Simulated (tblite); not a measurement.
**Run report: C5H14OSSi2, geometry relaxation (part 1 of 3)**

C5H14OSSi2, computed with GFN2-xTB geometry optimisation, gas phase (tblite 0.8.0).

It belongs to a series of runs on one base structure; here: H on C replaced by SSiH3.

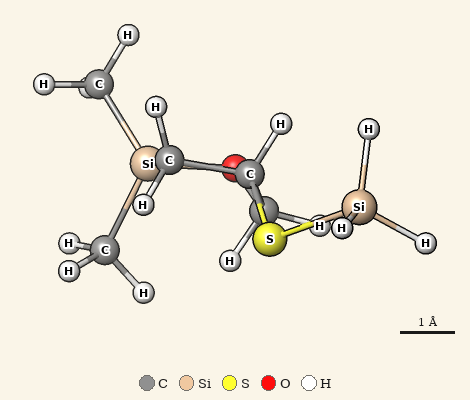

*The starting structure (ball-and-stick view, seen at a tilt).*

Input file
```
{"job": {"kind": "relax", "xc": "GFN2-xTB", "basis": "xTB"}, "charge": 0, "multiplicity": 1}
C     -2.395700    -1.162400     0.712800
Si    -1.591700     0.311600    -0.087900
C     -2.661200     1.793200    -0.151900
C      0.103300     0.671800     0.652700
C      0.967900     0.097600    -0.456300
S      2.266500    -0.872500     0.359800
Si     4.216900    -0.397100    -0.384900
C      0.131800    -0.882400    -1.217200
O     -1.033900    -0.222100    -1.631500
H     -2.116000    -2.118600     0.247500
H     -2.152800    -1.234000     1.798200
H     -3.519100    -1.094200     0.653900
H     -2.899000     2.102100     0.909300
H     -3.636600     1.546400    -0.639100
H     -2.148300     2.612700    -0.681900
H      0.233800     1.750900     0.792800
H      0.275200     0.086800     1.583200
H      1.391000     0.898100    -1.101000
H      5.137400    -0.417400     0.781100
H      4.279100     0.958800    -0.931800
H      4.726100    -1.367800    -1.336200
H     -0.227000    -1.642900    -0.476200
H      0.647500    -1.391800    -2.026200
```

The first line tells a small driver script what to run in tblite; the rest is the geometry in Å.

Machine: 1 CPU thread, shared host.

Launched with:
```bash
OMP_NUM_THREADS=1 python <driver script> task.json out
```

Output
```
step      E/eV     max force
  0    -779.45642    2.104
  1    -779.71100    0.828
  2    -779.79912    0.641
  3    -779.85746    0.553
  4    -779.92400    0.541
  5    -779.96481    0.547
  6    -780.00592    0.456
  7    -780.04034    0.371
  8    -780.06596    0.338
  9    -780.08287    0.258
 10    -780.09622    0.225
 11    -780.10897    0.219
 12    -780.12161    0.230
 13    -780.13340    0.234
 14    -780.14416    0.206
 15    -780.15333    0.176
 16    -780.16035    0.163
 17    -780.16612    0.152
 18    -780.17209    0.178
 19    -780.17942    0.220
 20    -780.18839    0.291
 21    -780.19801    0.310
 22    -780.20716    0.233
 23    -780.21559    0.227
 24    -780.22343    0.191
 25    -780.22993    0.229
 26    -780.23403    0.157
 27    -780.23673    0.142
 28    -780.23973    0.131
 29    -780.24356    0.183
 30    -780.24726    0.192
 31    -780.24960    0.109
 32    -780.25076    0.096
 33    -780.25171    0.086
 34    -780.25310    0.140
 35    -780.25485    0.168
 36    -780.25675    0.118
 37    -780.25858    0.115
 38    -780.26047    0.123
 39    -780.26238    0.111
 40    -780.26417    0.118
 41    -780.26590    0.117
 42    -780.26793    0.116
 43    -780.27056    0.134
 44    -780.27365    0.128
 45    -780.27656    0.138
 46    -780.27898    0.115
 47    -780.28124    0.119
 48    -780.28344    0.126
 49    -780.28512    0.081
 50    -780.28617    0.071
 51    -780.28692    0.060
 52    -780.28773    0.081
 53    -780.28874    0.106
 54    -780.28991    0.093
 55    -780.29102    0.079
 56    -780.29194    0.062
 57    -780.29284    0.090
 58    -780.29410    0.112
 59    -780.29550    0.100
 60    -780.29674    0.074
 61    -780.29774    0.064
 62    -780.29874    0.073
 63    -780.29989    0.073
 64    -780.30121    0.084
 65    -780.30255    0.097
 66    -780.30440    0.121
 67    -780.30713    0.137
 68    -780.31146    0.167
 69    -780.31613    0.162
 70    -780.32145    0.175
 71    -780.32657    0.227
 72    -780.33405    0.246
 73    -780.34175    0.229
 74    -780.35017    0.158
 75    -780.35370    0.189
 76    -780.35864    0.161
 77    -780.36259    0.111
 78    -780.36752    0.109
 79    -780.37029    0.104
 80    -780.37298    0.101
 81    -780.37480    0.107
 82    -780.37620    0.090
 83    -780.37734    0.072
 84    -780.37828    0.056
 85    -780.37959    0.060
 86    -780.38093    0.063
 87    -780.38206    0.063
 88    -780.38305    0.056
 89    -780.38391    0.053
 90    -780.38478    0.056
 91    -780.38574    0.073
 92    -780.38668    0.071
 93    -780.38758    0.062
 94    -780.38845    0.061
 95    -780.38939    0.065
 96    -780.39043    0.084
 97    -780.39161    0.064
 98    -780.39285    0.072
 99    -780.39402    0.089
100    -780.39505    0.066
101    -780.39595    0.050
102    -780.39652    0.037
103    -780.39681    0.035
104    -780.39699    0.033
105    -780.39715    0.024
106    -780.39729    0.025
107    -780.39740    0.020
108    -780.39747    0.017
109    -780.39753    0.017
110    -780.39759    0.016
111    -780.39763    0.012
112    -780.39767    0.011
113    -780.39770    0.013
114    -780.39774    0.014
115    -780.39781    0.017
116    -780.39789    0.019
117    -780.39799    0.022
118    -780.39811    0.028
119    -780.39823    0.025
120    -780.39833    0.017
121    -780.39840    0.015
122    -780.39845    0.018
123    -780.39850    0.021
124    -780.39856    0.018
125    -780.39862    0.017
126    -780.39867    0.015
127    -780.39871    0.015
128    -780.39876    0.018
129    -780.39882    0.017
130    -780.39887    0.015
131    -780.39893    0.019
132    -780.39899    0.022
133    -780.39908    0.028
134    -780.39924    0.040
135    -780.39952    0.044
136    -780.39989    0.039
137    -780.40020    0.040
138    -780.40039    0.033
139    -780.40056    0.028
140    -780.40070    0.026
141    -780.40087    0.035
142    -780.40106    0.039
143    -780.40125    0.036
144    -780.40141    0.024
145    -780.40151    0.021
146    -780.40160    0.014
147    -780.40165    0.013
148    -780.40169    0.011
149    -780.40172    0.009
```

Trajectory as extended XYZ (Å, eV, eV/Å), 21 of the 150 frames kept, from step=0 to step=149
```
23
Properties=species:S:1:pos:R:3:forces:R:3 step=0 energy=-779.45642
C    -2.3957   -1.1624    0.7128   -1.4640  -1.0030   1.1310
Si   -1.5917    0.3116   -0.0879    0.3670  -0.6540  -1.5320
C    -2.6612    1.7932   -0.1519   -1.5220   1.2460   0.3700
C     0.1033    0.6718    0.6527   -0.2900   0.0240   0.1770
C     0.9679    0.0976   -0.4563    0.9880   0.6270   0.2420
S     2.2665   -0.8725    0.3598    0.8770  -0.3570   0.2110
Si    4.2169   -0.3971   -0.3849    0.6530   0.3620   0.4260
C     0.1318   -0.8824   -1.2172   -0.8330  -0.7650   0.2680
O    -1.0339   -0.2221   -1.6315   -0.3480   0.5550   1.2040
H    -2.1160   -2.1186    0.2475   -0.1260   0.3730   0.2050
H    -2.1528   -1.2340    1.7982   -0.1850  -0.0200  -0.7930
H    -3.5191   -1.0942    0.6539    1.1060  -0.1010   0.0570
H    -2.8990    2.1021    0.9093    0.2760  -0.1610  -1.3390
H    -3.6366    1.5464   -0.6391    0.9410   0.4940   0.3510
H    -2.1483    2.6127   -0.6819   -0.6360  -0.2750   0.3400
H     0.2338    1.7509    0.7928    0.3960  -0.4190   0.2820
H     0.2752    0.0868    1.5832   -0.0080   0.7340  -0.5030
H     1.3910    0.8981   -1.1010   -0.1640  -0.5680   0.2660
H     5.1374   -0.4174    0.7811   -0.4450  -0.0500  -0.2680
H     4.2791    0.9588   -0.9318   -0.2570  -0.1240  -0.0330
H     4.7261   -1.3678   -1.3362   -0.1730  -0.1150  -0.1780
H    -0.2270   -1.6429   -0.4762    0.9060   0.0050  -0.6020
H     0.6475   -1.3918   -2.0262   -0.0620   0.1920  -0.2820
23
Properties=species:S:1:pos:R:3:forces:R:3 step=7 energy=-780.04034
C    -2.4551   -1.1904    0.7480   -0.1540  -0.0940   0.1460
Si   -1.6336    0.2981   -0.1058    0.1000   0.1420  -0.1320
C    -2.7143    1.8327   -0.1759   -0.1920   0.2520   0.0270
C     0.0899    0.6731    0.6280    0.2600  -0.0470   0.2600
C     1.0245    0.0523   -0.4068    0.0890   0.0640   0.0050
S     2.3872   -0.9106    0.3973   -0.2330   0.1140   0.0200
Si    4.3050   -0.3640   -0.3916   -0.1290   0.0190   0.1900
C     0.1552   -0.9043   -1.2056   -0.0380  -0.2090  -0.1130
O    -1.0249   -0.2278   -1.5550   -0.1210  -0.1310   0.2750
H    -2.1477   -2.1244    0.2762   -0.0590   0.1090   0.0360
H    -2.1805   -1.2565    1.7993   -0.1100   0.0040  -0.0630
H    -3.5413   -1.1337    0.6843    0.1250  -0.0320   0.0670
H    -2.9104    2.1411    0.8501   -0.0910  -0.0380  -0.1780
H    -3.6654    1.6384   -0.6628    0.1000   0.0150   0.0770
H    -2.2444    2.6728   -0.6781   -0.0010  -0.0970  -0.0370
H     0.3181    1.7155    0.8321    0.0260   0.1260  -0.2420
H     0.2515    0.1743    1.5744   -0.0530  -0.2580   0.2340
H     1.4303    0.8116   -1.0733    0.2180   0.0050   0.0430
H     5.1222   -0.4283    0.8191    0.0090   0.0410  -0.1950
H     4.2112    0.9740   -0.9598   -0.0150  -0.0360  -0.0040
H     4.6804   -1.3731   -1.3725    0.0440   0.0460  -0.0690
H    -0.0656   -1.7474   -0.5399   -0.0110  -0.0890  -0.1690
H     0.6030   -1.2963   -2.1125    0.2370   0.0950  -0.1780
23
Properties=species:S:1:pos:R:3:forces:R:3 step=15 energy=-780.15333
C    -2.4882   -1.1664    0.7923   -0.0840  -0.0820   0.0890
Si   -1.6366    0.3133   -0.0598    0.0470   0.0100  -0.1550
C    -2.7322    1.8568   -0.1956   -0.0890   0.0580   0.0150
C     0.1106    0.6482    0.6529    0.1260   0.0130   0.0520
C     1.0427    0.0133   -0.3767    0.0430  -0.0480   0.0170
S     2.3807   -0.9340    0.4716   -0.1220  -0.0190  -0.0390
Si    4.2584   -0.3646   -0.3809    0.0230   0.0140   0.0690
C     0.1913   -0.9204   -1.2366   -0.0300  -0.0870  -0.0410
O    -1.0467   -0.3041   -1.4835    0.0720   0.0880  -0.0300
H    -2.1730   -2.0813    0.2945    0.0130  -0.0030   0.0510
H    -2.2334   -1.2635    1.8421   -0.0040   0.0340   0.0410
H    -3.5712   -1.1350    0.7231   -0.0060   0.1090   0.0040
H    -2.9767    2.1900    0.8100    0.0750  -0.0190  -0.0450
H    -3.6790    1.6564   -0.6858    0.0950  -0.1350  -0.0610
H    -2.2696    2.6912   -0.7149    0.0710  -0.1220   0.0140
H     0.3761    1.6926    0.7839   -0.0840   0.1000   0.0770
H     0.2516    0.1587    1.6136    0.0040  -0.0190   0.0470
H     1.5187    0.7653   -1.0113   -0.0610  -0.0210   0.0810
H     5.1486   -0.4071    0.7655    0.0390   0.0210   0.0120
H     4.1607    0.9616   -0.9652   -0.1090   0.0940   0.0080
H     4.6644   -1.3186   -1.3975   -0.0220  -0.1070  -0.1180
H     0.0326   -1.8555   -0.6863    0.0140   0.0010   0.0090
H     0.6657   -1.1701   -2.1862   -0.0090   0.1210  -0.0970
23
Properties=species:S:1:pos:R:3:forces:R:3 step=22 energy=-780.20716
C    -2.5030   -1.1335    0.8357   -0.0670  -0.1360   0.0710
Si   -1.6154    0.2970   -0.0467    0.1660  -0.0760   0.0830
C    -2.7124    1.8191   -0.2156    0.0140   0.0450  -0.0570
C     0.1170    0.6333    0.6902    0.1120  -0.0920  -0.0270
C     1.0482   -0.0127   -0.3403    0.0570   0.0470  -0.0360
S     2.3680   -0.9968    0.4886   -0.0370   0.0260  -0.0520
Si    4.2264   -0.3729   -0.3827   -0.0210   0.0170  -0.0060
C     0.2169   -0.9071   -1.2749   -0.0110   0.0850   0.0420
O    -1.0286   -0.2901   -1.4791    0.0040  -0.0310   0.0290
H    -2.2007   -2.0626    0.3617   -0.0750  -0.0990   0.0140
H    -2.2733   -1.2279    1.8909    0.0420   0.1010   0.0480
H    -3.5811   -1.0510    0.7489   -0.0280  -0.0130  -0.0240
H    -2.9786    2.1975    0.7657   -0.0310  -0.0930  -0.0380
H    -3.6221    1.5613   -0.7419   -0.0470   0.0740  -0.0070
H    -2.2206    2.6210   -0.7484    0.0050   0.0800  -0.1200
H     0.3469    1.6945    0.8107    0.0350  -0.1800   0.0210
H     0.2648    0.1502    1.6550   -0.0430   0.0580  -0.0140
H     1.5350    0.7526   -0.9446    0.0500   0.0400   0.0270
H     5.1780   -0.3760    0.7157   -0.0180  -0.0260   0.0150
H     4.0462    0.9665   -0.9264   -0.0660   0.0130  -0.0010
H     4.6107   -1.3071   -1.4341   -0.0300  -0.0100  -0.0230
H     0.0767   -1.8942   -0.8049    0.0400   0.1880  -0.1320
H     0.6961   -1.0338   -2.2542   -0.0510  -0.0190   0.1860
23
Properties=species:S:1:pos:R:3:forces:R:3 step=30 energy=-780.24726
C    -2.5335   -1.1298    0.8944   -0.0040   0.0230  -0.0170
Si   -1.6010    0.2645   -0.0154    0.1750  -0.0410   0.0670
C    -2.6841    1.7891   -0.2728   -0.0010  -0.0370  -0.0070
C     0.1366    0.5931    0.7273    0.0080  -0.0010   0.0030
C     1.0747   -0.0214   -0.3143   -0.0460   0.0840   0.0490
S     2.3592   -1.0619    0.4888    0.0280   0.0310  -0.0420
Si    4.1872   -0.3737   -0.3947   -0.0180  -0.0080  -0.0430
C     0.2532   -0.8561   -1.3074    0.0250   0.0220   0.0210
O    -1.0182   -0.2892   -1.4561    0.0230  -0.0040  -0.0240
H    -2.2798   -2.0977    0.4672    0.0050   0.0320   0.0630
H    -2.3098   -1.1630    1.9570   -0.0390  -0.0030  -0.0500
H    -3.6050   -0.9964    0.7814   -0.0120  -0.0360   0.0630
H    -2.9859    2.1764    0.6922   -0.0240   0.0560   0.0040
H    -3.5804    1.5155   -0.8128   -0.0700   0.0170  -0.0500
H    -2.1895    2.5799   -0.8227    0.0310   0.0240  -0.0080
H     0.3718    1.6514    0.8481   -0.0520  -0.0790   0.0520
H     0.2880    0.1207    1.6983   -0.0400  -0.0140  -0.1000
H     1.5901    0.7697   -0.8615   -0.0180  -0.0200   0.0130
H     5.1819   -0.3653    0.6657   -0.0350  -0.0240   0.0000
H     3.9088    0.9707   -0.8929    0.0390  -0.0430   0.0050
H     4.5448   -1.2827   -1.4801    0.0020   0.0480   0.0060
H     0.1539   -1.8799   -0.9323    0.0240  -0.0140   0.0240
H     0.7323   -0.8869   -2.2883   -0.0020  -0.0140  -0.0280
23
Properties=species:S:1:pos:R:3:forces:R:3 step=37 energy=-780.25858
C    -2.5496   -1.1207    0.9166    0.0120  -0.0030   0.0380
Si   -1.5954    0.2524   -0.0095   -0.0330  -0.0250   0.0080
C    -2.6800    1.7749   -0.2980    0.0060   0.0340  -0.0050
C     0.1387    0.5741    0.7376   -0.0950  -0.0020   0.0640
C     1.0849   -0.0071   -0.3103   -0.0680   0.0580   0.0430
S     2.3557   -1.0680    0.4759    0.0650  -0.0090   0.0280
Si    4.1726   -0.3788   -0.4117    0.0550   0.0110  -0.0440
C     0.2761   -0.8373   -1.3152   -0.0060   0.0090  -0.0010
O    -1.0029   -0.2879   -1.4521   -0.0440  -0.0490  -0.0230
H    -2.2958   -2.1037    0.5285   -0.0050   0.0190  -0.0290
H    -2.3337   -1.1340    1.9795    0.0380   0.0450   0.0440
H    -3.6233   -0.9933    0.8166    0.0150   0.0030  -0.0570
H    -2.9974    2.1909    0.6503   -0.0120  -0.0150   0.0410
H    -3.5724    1.5119   -0.8528    0.0060  -0.0260  -0.0260
H    -2.1658    2.5557   -0.8445    0.0350   0.0270  -0.0550
H     0.3571    1.6273    0.9084    0.0140  -0.0350  -0.0030
H     0.2825    0.0652    1.6875   -0.0190  -0.0480   0.0240
H     1.6008    0.7976   -0.8339   -0.0140  -0.0030  -0.0320
H     5.1587   -0.3846    0.6518    0.0350  -0.0250   0.0350
H     3.8964    0.9690   -0.8918    0.0270   0.0280  -0.0110
H     4.5376   -1.2569   -1.5160    0.0000  -0.0100  -0.0240
H     0.1974   -1.8674   -0.9492   -0.0060   0.0080  -0.0050
H     0.7530   -0.8522   -2.2984   -0.0080   0.0070  -0.0100
23
Properties=species:S:1:pos:R:3:forces:R:3 step=45 energy=-780.27656
C    -2.5674   -1.0947    0.9720   -0.0130  -0.0100  -0.0400
Si   -1.6104    0.2338   -0.0059   -0.0630   0.0120  -0.0120
C    -2.6636    1.7677   -0.3516   -0.0010   0.0020  -0.0300
C     0.1063    0.5161    0.7809   -0.0460   0.0110   0.0340
C     1.0695    0.0157   -0.2879    0.0010   0.0080  -0.0300
S     2.3801   -1.0271    0.4567    0.0530  -0.0960   0.0830
Si    4.1971   -0.3715   -0.4589   -0.0320   0.0070  -0.0110
C     0.2919   -0.8122   -1.3205    0.0280  -0.0450   0.0110
O    -1.0167   -0.3293   -1.4388    0.0710  -0.0040   0.0060
H    -2.3067   -2.0898    0.6249    0.0380  -0.0400   0.0280
H    -2.3561   -1.0477    2.0362   -0.0330  -0.0020  -0.0260
H    -3.6381   -0.9830    0.8419   -0.0370   0.0260   0.0210
H    -3.0174    2.2066    0.5748    0.0290  -0.0090  -0.0250
H    -3.5332    1.4979   -0.9395   -0.0110  -0.0080  -0.0070
H    -2.1153    2.5226   -0.9042   -0.0010   0.0390   0.0190
H     0.3184    1.5492    1.0424    0.0550   0.0230   0.0040
H     0.2289   -0.0728    1.6862    0.0050  -0.0380   0.0430
H     1.5662    0.8492   -0.7812   -0.0340   0.0800  -0.0470
H     5.1553   -0.4493    0.6303    0.0580   0.0000  -0.0680
H     3.9319    0.9904   -0.9030    0.0530   0.0460  -0.0040
H     4.5348   -1.2169   -1.6015   -0.0140   0.0100   0.0510
H     0.2654   -1.8542   -0.9809   -0.0170  -0.0090  -0.0510
H     0.7743   -0.7737   -2.3034   -0.0880  -0.0030   0.0490
23
Properties=species:S:1:pos:R:3:forces:R:3 step=52 energy=-780.28773
C    -2.5890   -1.0787    0.9978   -0.0050   0.0170  -0.0030
Si   -1.6200    0.2258   -0.0019   -0.0490   0.0230   0.0300
C    -2.6526    1.7655   -0.3983    0.0160  -0.0120   0.0150
C     0.0898    0.4745    0.8175   -0.0220  -0.0030  -0.0220
C     1.0632    0.0172   -0.2618   -0.0200  -0.0290  -0.0730
S     2.4010   -1.0094    0.4672    0.0190   0.0040   0.0210
Si    4.2013   -0.3555   -0.4825    0.0090   0.0010  -0.0140
C     0.3058   -0.8055   -1.3155   -0.0130  -0.0330  -0.0340
O    -1.0175   -0.3651   -1.4164    0.0050   0.0320   0.0080
H    -2.3104   -2.0852    0.6979   -0.0240   0.0010  -0.0090
H    -2.3893   -0.9911    2.0611   -0.0250   0.0110   0.0170
H    -3.6598   -0.9737    0.8609   -0.0110  -0.0210  -0.0300
H    -3.0239    2.2148    0.5160   -0.0080  -0.0040  -0.0130
H    -3.5109    1.4903   -1.0029    0.0360   0.0200   0.0120
H    -2.0895    2.5190   -0.9405   -0.0120  -0.0300   0.0100
H     0.3185    1.4913    1.1255    0.0010  -0.0010   0.0350
H     0.1927   -0.1620    1.6945    0.0130   0.0050   0.0120
H     1.5236    0.8799   -0.7438    0.0350   0.0070   0.0020
H     5.1909   -0.4843    0.5725    0.0420   0.0210  -0.0260
H     3.9743    1.0201   -0.9058    0.0060   0.0260   0.0190
H     4.5191   -1.1888   -1.6378   -0.0460  -0.0090   0.0030
H     0.3127   -1.8630   -1.0313    0.0090  -0.0150   0.0400
H     0.7653   -0.7092   -2.3030    0.0420  -0.0100   0.0010
23
Properties=species:S:1:pos:R:3:forces:R:3 step=60 energy=-780.29674
C    -2.6193   -1.0703    1.0013    0.0060  -0.0070  -0.0090
Si   -1.6259    0.2187    0.0032   -0.0220   0.0360   0.0140
C    -2.6426    1.7646   -0.4094    0.0020   0.0090  -0.0030
C     0.0844    0.4474    0.8314    0.0110   0.0130   0.0090
C     1.0635    0.0215   -0.2587    0.0090  -0.0260   0.0460
S     2.4274   -0.9731    0.4797   -0.0050   0.0240   0.0110
Si    4.2175   -0.3314   -0.5009   -0.0020  -0.0120  -0.0080
C     0.3093   -0.8137   -1.3054    0.0240   0.0070   0.0130
O    -1.0133   -0.3680   -1.4113    0.0220  -0.0170   0.0390
H    -2.3240   -2.0807    0.7324    0.0050  -0.0090   0.0070
H    -2.4493   -0.9541    2.0679   -0.0330  -0.0010  -0.0100
H    -3.6882   -0.9882    0.8330    0.0160   0.0320  -0.0360
H    -3.0334    2.2230    0.4928    0.0200  -0.0250  -0.0250
H    -3.4880    1.4955   -1.0345    0.0240   0.0030   0.0190
H    -2.0619    2.5090   -0.9450   -0.0040  -0.0050   0.0210
H     0.3175    1.4494    1.1845   -0.0180  -0.0020  -0.0250
H     0.1821   -0.2183    1.6893    0.0160  -0.0010  -0.0440
H     1.5124    0.8936   -0.7404   -0.0470  -0.0410   0.0400
H     5.2618   -0.4805    0.4992   -0.0250  -0.0100  -0.0020
H     4.0258    1.0621   -0.8837   -0.0220  -0.0120  -0.0230
H     4.4517   -1.1888   -1.6576   -0.0080   0.0460  -0.0390
H     0.3148   -1.8691   -1.0074    0.0120   0.0410   0.0060
H     0.7730   -0.7218   -2.2913    0.0200  -0.0440  -0.0020
```

Cost: the GFN2-xTB geometry optimisation behind this (23 atoms in its input) needed 1.8 s (wall time) on one thread of Arm Neoverse V1, with a peak memory of 0.18 GiB. The machine was shared, so the time is rough.
